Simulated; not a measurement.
# Run report: Hf32LiO64 (charge +1), geometry relaxation (part 1 of 3)

- system: Hf32LiO64 (defect cell, 97 atoms in the cell, total charge +1)
- method: DFT, PBEsol, PAW, plane waves

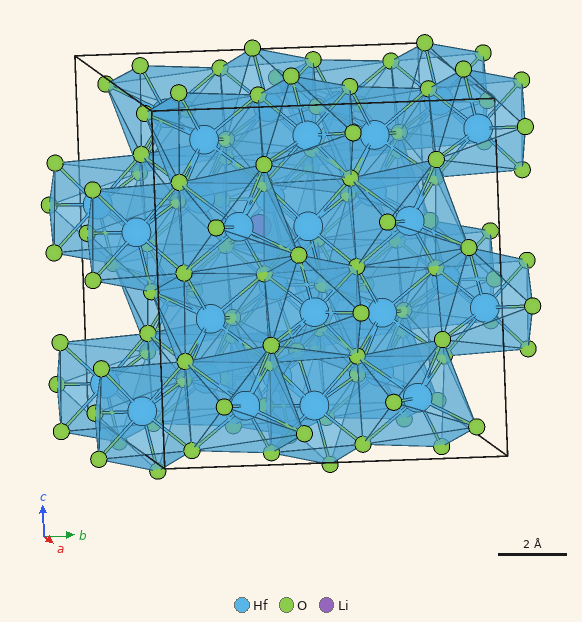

Figure 1. The input geometry (polyhedral view of the cell of the calculation, seen slightly off an axis; polyhedra are completed across the faces of the cell). An atom can appear more than once, as a periodic image.

**Input**
```yaml
crystal:
  lattice:
    - [10.192033, 0.000000, -0.028122]
    - [0.000000, 10.353053, 0.000000]
    - [-1.730651, 0.000000, 10.398275]
  atoms:
    - { symbol: Hf, position: [0.136857, 0.022688, 0.103789] }
    - { symbol: Hf, position: [0.139384, 0.019910, 0.605281] }
    - { symbol: Hf, position: [0.140904, 0.524475, 0.106417] }
    - { symbol: Hf, position: [0.139596, 0.523611, 0.604182] }
    - { symbol: Hf, position: [0.636722, 0.019492, 0.104154] }
    - { symbol: Hf, position: [0.635161, 0.022259, 0.604237] }
    - { symbol: Hf, position: [0.638930, 0.521040, 0.102669] }
    - { symbol: Hf, position: [0.637792, 0.522629, 0.603287] }
    - { symbol: Hf, position: [0.357551, 0.270577, 0.143165] }
    - { symbol: Hf, position: [0.360080, 0.271088, 0.646413] }
    - { symbol: Hf, position: [0.359625, 0.773904, 0.145093] }
    - { symbol: Hf, position: [0.360831, 0.772028, 0.648622] }
    - { symbol: Hf, position: [0.862757, 0.271456, 0.145956] }
    - { symbol: Hf, position: [0.860494, 0.271929, 0.645425] }
    - { symbol: Hf, position: [0.862163, 0.774012, 0.150011] }
    - { symbol: Hf, position: [0.857431, 0.771055, 0.643373] }
    - { symbol: Hf, position: [0.360868, 0.475570, 0.398025] }
    - { symbol: Hf, position: [0.360863, 0.479086, 0.895193] }
    - { symbol: Hf, position: [0.358967, 0.979760, 0.394537] }
    - { symbol: Hf, position: [0.363115, 0.976109, 0.895891] }
    - { symbol: Hf, position: [0.859196, 0.483526, 0.399205] }
    - { symbol: Hf, position: [0.860448, 0.481495, 0.893207] }
    - { symbol: Hf, position: [0.857495, 0.980548, 0.393490] }
    - { symbol: Hf, position: [0.861146, 0.979531, 0.894963] }
    - { symbol: Hf, position: [0.138753, 0.229774, 0.353615] }
    - { symbol: Hf, position: [0.140013, 0.229663, 0.852575] }
    - { symbol: Hf, position: [0.141743, 0.729136, 0.353274] }
    - { symbol: Hf, position: [0.141585, 0.728952, 0.855825] }
    - { symbol: Hf, position: [0.637341, 0.228780, 0.355121] }
    - { symbol: Hf, position: [0.636477, 0.228917, 0.855890] }
    - { symbol: Hf, position: [0.639393, 0.728213, 0.354804] }
    - { symbol: Hf, position: [0.635628, 0.726495, 0.851261] }
    - { symbol: O, position: [0.038301, 0.171752, 0.172812] }
    - { symbol: O, position: [0.036987, 0.167879, 0.673556] }
    - { symbol: O, position: [0.034991, 0.666465, 0.167826] }
    - { symbol: O, position: [0.033800, 0.668169, 0.671106] }
    - { symbol: O, position: [0.536830, 0.166763, 0.171883] }
    - { symbol: O, position: [0.536912, 0.168007, 0.671415] }
    - { symbol: O, position: [0.535826, 0.672633, 0.168910] }
    - { symbol: O, position: [0.536263, 0.664302, 0.673494] }
    - { symbol: O, position: [0.462195, 0.417530, 0.078035] }
    - { symbol: O, position: [0.461300, 0.920085, 0.075066] }
    - { symbol: O, position: [0.464366, 0.916007, 0.578806] }
    - { symbol: O, position: [0.962757, 0.418586, 0.077591] }
    - { symbol: O, position: [0.962089, 0.421512, 0.576470] }
    - { symbol: O, position: [0.966614, 0.920306, 0.079478] }
    - { symbol: O, position: [0.966023, 0.916751, 0.580502] }
    - { symbol: O, position: [0.463216, 0.330696, 0.328558] }
    - { symbol: O, position: [0.464882, 0.331072, 0.826698] }
    - { symbol: O, position: [0.464128, 0.829382, 0.329947] }
    - { symbol: O, position: [0.464657, 0.835555, 0.828187] }
    - { symbol: O, position: [0.965413, 0.330900, 0.328297] }
    - { symbol: O, position: [0.963906, 0.329321, 0.833070] }
    - { symbol: O, position: [0.963205, 0.830841, 0.326004] }
    - { symbol: O, position: [0.961881, 0.832446, 0.829301] }
    - { symbol: O, position: [0.037953, 0.080859, 0.422760] }
    - { symbol: O, position: [0.035845, 0.079286, 0.923721] }
    - { symbol: O, position: [0.035167, 0.581109, 0.420291] }
    - { symbol: O, position: [0.035301, 0.577219, 0.924302] }
    - { symbol: O, position: [0.535650, 0.081601, 0.420419] }
    - { symbol: O, position: [0.533820, 0.080674, 0.918691] }
    - { symbol: O, position: [0.533827, 0.581269, 0.423108] }
    - { symbol: O, position: [0.536900, 0.582732, 0.920363] }
    - { symbol: O, position: [0.222232, 0.378555, 0.239601] }
    - { symbol: O, position: [0.225325, 0.378209, 0.738149] }
    - { symbol: O, position: [0.223561, 0.877417, 0.237250] }
    - { symbol: O, position: [0.225769, 0.881752, 0.739117] }
    - { symbol: O, position: [0.722747, 0.378389, 0.240720] }
    - { symbol: O, position: [0.724024, 0.380126, 0.741302] }
    - { symbol: O, position: [0.724821, 0.886048, 0.241328] }
    - { symbol: O, position: [0.722131, 0.880517, 0.740960] }
    - { symbol: O, position: [0.277371, 0.128877, 0.010732] }
    - { symbol: O, position: [0.276043, 0.130475, 0.513061] }
    - { symbol: O, position: [0.278957, 0.632768, 0.009647] }
    - { symbol: O, position: [0.275988, 0.626764, 0.508492] }
    - { symbol: O, position: [0.773112, 0.130514, 0.011521] }
    - { symbol: O, position: [0.774737, 0.126324, 0.507913] }
    - { symbol: O, position: [0.772015, 0.629497, 0.011153] }
    - { symbol: O, position: [0.777546, 0.629192, 0.508502] }
    - { symbol: O, position: [0.278467, 0.122191, 0.262643] }
    - { symbol: O, position: [0.274232, 0.123359, 0.762217] }
    - { symbol: O, position: [0.277610, 0.622288, 0.259127] }
    - { symbol: O, position: [0.276781, 0.620337, 0.759458] }
    - { symbol: O, position: [0.777089, 0.119682, 0.261395] }
    - { symbol: O, position: [0.778359, 0.121543, 0.762012] }
    - { symbol: O, position: [0.775061, 0.621617, 0.258215] }
    - { symbol: O, position: [0.776542, 0.621252, 0.755998] }
    - { symbol: O, position: [0.225506, 0.370356, 0.491254] }
    - { symbol: O, position: [0.223815, 0.373000, 0.987298] }
    - { symbol: O, position: [0.220476, 0.870150, 0.487920] }
    - { symbol: O, position: [0.226206, 0.870827, 0.989191] }
    - { symbol: O, position: [0.722137, 0.371465, 0.488974] }
    - { symbol: O, position: [0.726056, 0.371990, 0.989465] }
    - { symbol: O, position: [0.723243, 0.871305, 0.488320] }
    - { symbol: O, position: [0.723313, 0.869011, 0.988678] }
    - { symbol: O, position: [0.453877, 0.515469, 0.226986] }
    - { symbol: Li, position: [0.464174, 0.418288, 0.580551] }
  symmetry: { detect: false }
kpoints:
  mp_grid: { grid: [1, 1, 1], shift: [0.25, 0.25, 0.25] }
hamiltonian:
  xc: pbesol
total_charge: 1
scf:
  occupations: { method: fermi_dirac, width: 0.01 }
relax:
  f_tol: 0.03
  max_steps: 80
  escape_saddle: false
  adjacent_minimum: "off"
output:
  forces: true
  eigenvalues: true
  populations: true
  charged_corrections: { epsilon: 18 }
```

Command:
```bash
dft run in.yaml --threads 4 --pin off --max-ram 61750MiB --runs-dir r --events-out ev --progress --plain --backend cuda --devices 0, --max-vram 37GiB
```

**What the program printed**
```
Pseudopotentials: kind: paw
Functional definition: PBEsol
  exchange = pbesol_x
  correlation = pbesol_c
Crystal: 97 atoms, lattice volume = 1096.708 Å³
Basis set: ecut = 420 eV, 21483 PW (Γ), exchange–correlation on 144×144×144 points (8 copies of the dense FFT grid, shifted against one another)
Bands: 731, of which v1, the nominal top of the filled ones, is band 609 counted from 1 (608 counted from 0)
Symmetry: 1 space group operations
k-points: 1
Non-local potential: Hf, projectors of the file, l = 0: 3, l = 1: 2, l = 2: 2, l = 3: 3
Non-local potential: O, projectors of the file, l = 0: 2, l = 1: 2, l = 2: 1
Non-local potential: Li, projectors of the file, l = 0: 3, l = 1: 2, l = 2: 1
PAW form: soft (Blöchl's): semilocal exchange-correlation on the pseudo side does not see the compensation charge
PAW frozen core: Hf, regenerated for the run's functional, and the local potential with it (the file was generated under x = pbe(κ = 0.804, μ = 0.2195149727645171), c = pbe(β = 0.06672455060314922))
PAW frozen core: O, regenerated for the run's functional, and the local potential with it (the file was generated under x = pbe(κ = 0.804, μ = 0.2195149727645171), c = pbe(β = 0.06672455060314922))
PAW one-centre angular grid: Hf, 590 points (default); XC on 64 Gauss nodes
PAW one-centre angular grid: O, 110 points (default); XC on 64 Gauss nodes
PAW one-centre angular grid: Li, 110 points (default); XC on 64 Gauss nodes
Initial density: superposition of atomic densities (neutral atoms scaled as one to the charged cell's electrons: chi_scale 0, normalization atom), corrected by the library's trained network
Initial wavefunctions: pseudopotential atomic-orbital guess
Functional: x = pbesol(κ = 0.804, μ = 0.12345679012345678), c = pbesol(β = 0.046)
SCF iter   1: F=—  HF=-535411.259170 eV  |F-HF|=—  |Δ(HF+E_count)|=         —  Δρ=2.10e-2  dr2=6.51e0  ethr=1.77e-3  ⟨swp⟩=6.0  Hψ=2192  notcnv=0  defer=109
preconditioner: auto → Resta (q_TF=auto, 2.776 Å⁻¹)  ε∞=5.5  [insulator: Δε(μ)=0.203 eV  Ē_g=17.906 eV  σ=0.010 eV  W_gap=1.00  n_scr=410 (ndim 8)  ℏωp=38.1 eV  f_vac=0.069  D(μ)=0.02/eV (n_scr^D=0)  ε∞_Penn≈5.5]
SCF iter   2: F=—  HF=-535410.160657 eV  |F-HF|=—  |Δ(HF+E_count)|=    1.10e0  Δρ=1.91e-2  dr2=6.69e0  ethr=5.34e-4  ⟨swp⟩=2.0  Hψ=985  notcnv=0  defer=114
preconditioner: auto → LDOS  [insulator: Δε(μ)=0.050 eV  Ē_g=17.890 eV  σ=0.010 eV  W_gap=0.85  n_scr=410 (ndim 8)  ℏωp=38.1 eV  f_vac=0.069  D(μ)=28.52/eV (n_scr^D=186)  ε∞_Penn≈5.5  β→1.0]
SCF iter   3: F=—  HF=-535410.026843 eV  |F-HF|=—  |Δ(HF+E_count)|=   1.34e-1  Δρ=1.60e-2  dr2=3.55e0  ethr=5.34e-4  ⟨swp⟩=2.0  Hψ=1042  notcnv=0  defer=114
SCF iter   4: F=—  HF=-535409.962560 eV  |F-HF|=—  |Δ(HF+E_count)|=   6.43e-2  Δρ=1.11e-2  dr2=2.25e0  ethr=2.91e-4  ⟨swp⟩=3.0  Hψ=1269  notcnv=0  defer=116
SCF iter   5: F=—  HF=-535409.779879 eV  |F-HF|=—  |Δ(HF+E_count)|=   1.83e-1  Δρ=2.78e-3  dr2=6.74e-2  ethr=1.84e-4  ⟨swp⟩=2.0  Hψ=1263  notcnv=0  defer=117
SCF iter   6: F=—  HF=-535409.781067 eV  |F-HF|=—  |Δ(HF+E_count)|=   1.19e-3  Δρ=2.65e-3  dr2=7.99e-2  ethr=5.53e-6  ⟨swp⟩=3.0  Hψ=1199  notcnv=0  defer=117
SCF iter   7: F=—  HF=-535409.790996 eV  |F-HF|=—  |Δ(HF+E_count)|=   9.93e-3  Δρ=1.88e-3  dr2=9.39e-2  ethr=5.53e-6  ⟨swp⟩=3.0  Hψ=1199  notcnv=0  defer=117
SCF iter   8: F=—  HF=-535409.788742 eV  |F-HF|=—  |Δ(HF+E_count)|=   2.25e-3  Δρ=1.44e-3  dr2=3.08e-2  ethr=5.53e-6  ⟨swp⟩=2.0  Hψ=621  notcnv=0  defer=117
SCF iter   9: F=—  HF=-535409.772294 eV  |F-HF|=—  |Δ(HF+E_count)|=   1.64e-2  Δρ=2.94e-4  dr2=1.66e-3  ethr=2.53e-6  ⟨swp⟩=2.0  Hψ=621  notcnv=0  defer=117
SCF iter  10: F=—  HF=-535409.781080 eV  |F-HF|=—  |Δ(HF+E_count)|=   8.79e-3  Δρ=2.19e-4  dr2=7.39e-4  ethr=1.36e-7  ⟨swp⟩=2.0  Hψ=1308  notcnv=0  defer=117
SCF iter  11: F=—  HF=-535409.781075 eV  |F-HF|=—  |Δ(HF+E_count)|=   4.53e-6  Δρ=6.55e-5  dr2=4.12e-5  ethr=6.06e-8  ⟨swp⟩=2.0  Hψ=617  notcnv=0  defer=117
SCF iter  12: F=-535409.781069 eV  HF=-535409.781073 eV  |F-HF|=4.25e-6  |Δ(HF+E_count)|=   2.17e-6  Δρ=3.19e-5  dr2=6.81e-6  ethr=1.85e-9  ⟨swp⟩=11.0  Hψ=2833  notcnv=0
SCF 1 converged in 12 iterations: F = -535409.781069 eV  dr2 = 6.81e-6
  greatest PAW one-centre occupation: 1.001 electrons in one spin orbital (limit 2), on the Li atom at site 96 (counted from 0), in its partial waves of l = 0
relax step   1: F+E_penalty+E_count = -535409.78106886 eV  Δ(F+E_penalty+E_count) = +0.000e0 eV  max|allowed force component| = 8.715e0 eV/Å  Δτ_max = 0.0000 Å  (12 SCF iters, dr2 threshold 2.25e-5 eV, accepted)
Initial density: handed on by an earlier stage of this run
Initial wavefunctions: those handed on with the density
iter 1 solved again at ethr=1.49e-3 eV; its pass at ethr=3.10e-3 eV (dr2=1.82e1 eV) is discarded
SCF iter   1: F=—  HF=-535419.525007 eV  |F-HF|=—  |Δ(HF+E_count)|=         —  Δρ=2.95e-2  dr2=1.82e1  ethr=1.49e-3  ⟨swp⟩=1.0  Hψ=2518  notcnv=0  defer=102
preconditioner: auto → Resta (q_TF=auto, 2.776 Å⁻¹)  ε∞=5.5  [insulator: Δε(μ)=2.359 eV  Ē_g=17.969 eV  σ=0.010 eV  W_gap=1.00  n_scr=410 (ndim 8)  ℏωp=38.1 eV  f_vac=0.068  D(μ)=0.00/eV (n_scr^D=0)  ε∞_Penn≈5.5]
SCF iter   2: F=—  HF=-535417.218385 eV  |F-HF|=—  |Δ(HF+E_count)|=    2.31e0  Δρ=3.29e-2  dr2=1.43e1  ethr=1.49e-3  ⟨swp⟩=3.0  Hψ=2045  notcnv=0  defer=117
SCF iter   3: F=—  HF=-535416.870665 eV  |F-HF|=—  |Δ(HF+E_count)|=   3.48e-1  Δρ=1.71e-2  dr2=6.98e0  ethr=1.17e-3  ⟨swp⟩=2.0  Hψ=1263  notcnv=0  defer=117
SCF iter   4: F=—  HF=-535416.024567 eV  |F-HF|=—  |Δ(HF+E_count)|=   8.46e-1  Δρ=3.62e-3  dr2=2.85e-1  ethr=5.73e-4  ⟨swp⟩=3.0  Hψ=852  notcnv=0  defer=117
SCF iter   5: F=—  HF=-535416.011357 eV  |F-HF|=—  |Δ(HF+E_count)|=   1.32e-2  Δρ=7.55e-3  dr2=8.81e-1  ethr=2.34e-5  ⟨swp⟩=4.0  Hψ=1202  notcnv=0  defer=117
relax step   2: F+E_penalty+E_count = -535415.98611451 eV  Δ(F+E_penalty+E_count) = -6.205e0 eV  max|allowed force component| = 4.936e0 eV/Å  Δτ_max = 0.1947 Å  (12 SCF iters, dr2 threshold 1.00e-4 eV, accepted)
preconditioner: auto → Resta (q_TF=auto, 2.776 Å⁻¹)  ε∞=5.5  [insulator: Δε(μ)=3.128 eV  Ē_g=17.982 eV  σ=0.010 eV  W_gap=1.00  n_scr=410 (ndim 8)  ℏωp=38.1 eV  f_vac=0.069  D(μ)=0.00/eV (n_scr^D=0)  ε∞_Penn≈5.5]
relax step   3: F+E_penalty+E_count = -535420.01073263 eV  Δ(F+E_penalty+E_count) = -4.025e0 eV  max|allowed force component| = 2.011e0 eV/Å  Δτ_max = 0.1943 Å  (8 SCF iters, dr2 threshold 1.00e-4 eV, accepted)
preconditioner: auto → Resta (q_TF=auto, 2.776 Å⁻¹)  ε∞=5.5  [insulator: Δε(μ)=3.393 eV  Ē_g=17.977 eV  σ=0.010 eV  W_gap=1.00  n_scr=410 (ndim 8)  ℏωp=38.1 eV  f_vac=0.070  D(μ)=0.00/eV (n_scr^D=0)  ε∞_Penn≈5.5]
relax step   4: F+E_penalty+E_count = -535421.72969738 eV  Δ(F+E_penalty+E_count) = -1.719e0 eV  max|allowed force component| = 2.593e0 eV/Å  Δτ_max = 0.1956 Å  (6 SCF iters, dr2 threshold 1.00e-4 eV, accepted)
preconditioner: auto → Resta (q_TF=auto, 2.776 Å⁻¹)  ε∞=5.5  [insulator: Δε(μ)=3.233 eV  Ē_g=17.969 eV  σ=0.010 eV  W_gap=1.00  n_scr=410 (ndim 8)  ℏωp=38.1 eV  f_vac=0.069  D(μ)=0.00/eV (n_scr^D=0)  ε∞_Penn≈5.5]
relax step   5: F+E_penalty+E_count = -535422.89202996 eV  Δ(F+E_penalty+E_count) = -1.162e0 eV  max|allowed force component| = 1.062e0 eV/Å  Δτ_max = 0.1963 Å  (6 SCF iters, dr2 threshold 1.00e-4 eV, accepted)
preconditioner: auto → Resta (q_TF=auto, 2.776 Å⁻¹)  ε∞=5.5  [insulator: Δε(μ)=3.265 eV  Ē_g=17.975 eV  σ=0.010 eV  W_gap=1.00  n_scr=410 (ndim 8)  ℏωp=38.1 eV  f_vac=0.068  D(μ)=0.00/eV (n_scr^D=0)  ε∞_Penn≈5.5]
relax step   6: F+E_penalty+E_count = -535423.53973328 eV  Δ(F+E_penalty+E_count) = -6.477e-1 eV  max|allowed force component| = 1.071e0 eV/Å  Δτ_max = 0.1951 Å  (6 SCF iters, dr2 threshold 1.00e-4 eV, accepted)
preconditioner: auto → Resta (q_TF=auto, 2.776 Å⁻¹)  ε∞=5.5  [insulator: Δε(μ)=3.208 eV  Ē_g=17.974 eV  σ=0.010 eV  W_gap=1.00  n_scr=410 (ndim 8)  ℏωp=38.1 eV  f_vac=0.068  D(μ)=0.00/eV (n_scr^D=0)  ε∞_Penn≈5.5]
relax step   7: F+E_penalty+E_count = -535424.05973118 eV  Δ(F+E_penalty+E_count) = -5.200e-1 eV  max|allowed force component| = 1.124e0 eV/Å  Δτ_max = 0.1953 Å  (5 SCF iters, dr2 threshold 1.00e-4 eV, accepted)
preconditioner: auto → Resta (q_TF=auto, 2.776 Å⁻¹)  ε∞=5.5  [insulator: Δε(μ)=3.290 eV  Ē_g=17.979 eV  σ=0.010 eV  W_gap=1.00  n_scr=410 (ndim 8)  ℏωp=38.1 eV  f_vac=0.068  D(μ)=0.00/eV (n_scr^D=0)  ε∞_Penn≈5.5]
relax step   8: F+E_penalty+E_count = -535424.54404507 eV  Δ(F+E_penalty+E_count) = -4.843e-1 eV  max|allowed force component| = 9.257e-1 eV/Å  Δτ_max = 0.1951 Å  (6 SCF iters, dr2 threshold 1.00e-4 eV, accepted)
preconditioner: auto → Resta (q_TF=auto, 2.776 Å⁻¹)  ε∞=5.5  [insulator: Δε(μ)=3.348 eV  Ē_g=17.980 eV  σ=0.010 eV  W_gap=1.00  n_scr=410 (ndim 8)  ℏωp=38.1 eV  f_vac=0.068  D(μ)=0.00/eV (n_scr^D=0)  ε∞_Penn≈5.5]
relax step   9: F+E_penalty+E_count = -535424.99467990 eV  Δ(F+E_penalty+E_count) = -4.506e-1 eV  max|allowed force component| = 6.403e-1 eV/Å  Δτ_max = 0.1931 Å  (5 SCF iters, dr2 threshold 1.00e-4 eV, accepted)
preconditioner: auto → Resta (q_TF=auto, 2.776 Å⁻¹)  ε∞=5.5  [insulator: Δε(μ)=3.451 eV  Ē_g=17.981 eV  σ=0.010 eV  W_gap=1.00  n_scr=410 (ndim 8)  ℏωp=38.1 eV  f_vac=0.068  D(μ)=0.00/eV (n_scr^D=0)  ε∞_Penn≈5.5]
relax step  10: F+E_penalty+E_count = -535425.47843437 eV  Δ(F+E_penalty+E_count) = -4.838e-1 eV  max|allowed force component| = 5.027e-1 eV/Å  Δτ_max = 0.2000 Å  (6 SCF iters, dr2 threshold 1.00e-4 eV, accepted)
preconditioner: auto → Resta (q_TF=auto, 2.776 Å⁻¹)  ε∞=5.5  [insulator: Δε(μ)=3.427 eV  Ē_g=17.979 eV  σ=0.010 eV  W_gap=1.00  n_scr=410 (ndim 8)  ℏωp=38.1 eV  f_vac=0.068  D(μ)=0.00/eV (n_scr^D=0)  ε∞_Penn≈5.5]
relax step  11: F+E_penalty+E_count = -535425.66903158 eV  Δ(F+E_penalty+E_count) = -1.906e-1 eV  max|allowed force component| = 7.731e-1 eV/Å  Δτ_max = 0.1992 Å  (6 SCF iters, dr2 threshold 1.00e-4 eV, accepted)
preconditioner: auto → Resta (q_TF=auto, 2.776 Å⁻¹)  ε∞=5.5  [insulator: Δε(μ)=3.719 eV  Ē_g=17.977 eV  σ=0.010 eV  W_gap=1.00  n_scr=410 (ndim 8)  ℏωp=38.1 eV  f_vac=0.068  D(μ)=0.00/eV (n_scr^D=0)  ε∞_Penn≈5.5]
relax step  12: F+E_penalty+E_count = -535425.61474657 eV  Δ(F+E_penalty+E_count) = +5.429e-2 eV  max|allowed force component| = 9.564e-1 eV/Å  Δτ_max = 0.1948 Å  (6 SCF iters, dr2 threshold 1.00e-4 eV, rejected (line search))
preconditioner: auto → Resta (q_TF=auto, 2.776 Å⁻¹)  ε∞=5.5  [insulator: Δε(μ)=3.660 eV  Ē_g=17.984 eV  σ=0.010 eV  W_gap=1.00  n_scr=410 (ndim 8)  ℏωp=38.1 eV  f_vac=0.068  D(μ)=0.00/eV (n_scr^D=0)  ε∞_Penn≈5.5]
relax step  13: F+E_penalty+E_count = -535425.79360576 eV  Δ(F+E_penalty+E_count) = -1.246e-1 eV  max|allowed force component| = 2.941e-1 eV/Å  Δτ_max = 0.0929 Å  (9 SCF iters, accepted)
preconditioner: auto → Resta (q_TF=auto, 2.776 Å⁻¹)  ε∞=5.5  [insulator: Δε(μ)=3.664 eV  Ē_g=17.978 eV  σ=0.010 eV  W_gap=1.00  n_scr=410 (ndim 8)  ℏωp=38.1 eV  f_vac=0.068  D(μ)=0.00/eV (n_scr^D=0)  ε∞_Penn≈5.5]
relax step  14: F+E_penalty+E_count = -535425.86039228 eV  Δ(F+E_penalty+E_count) = -6.679e-2 eV  max|allowed force component| = 2.265e-1 eV/Å  Δτ_max = 0.1000 Å  (6 SCF iters, dr2 threshold 1.25e-5 eV, accepted)
preconditioner: auto → Resta (q_TF=auto, 2.776 Å⁻¹)  ε∞=5.5  [insulator: Δε(μ)=3.717 eV  Ē_g=17.979 eV  σ=0.010 eV  W_gap=1.00  n_scr=410 (ndim 8)  ℏωp=38.1 eV  f_vac=0.067  D(μ)=0.00/eV (n_scr^D=0)  ε∞_Penn≈5.5]
```

The PBEsol relaxation behind this (97 atoms in its input) took 93 s (wall time) on one NVIDIA H100 GPU, with 4 threads of AMD EPYC 7R13. The host was shared, so the time is rough. The program was a development build.
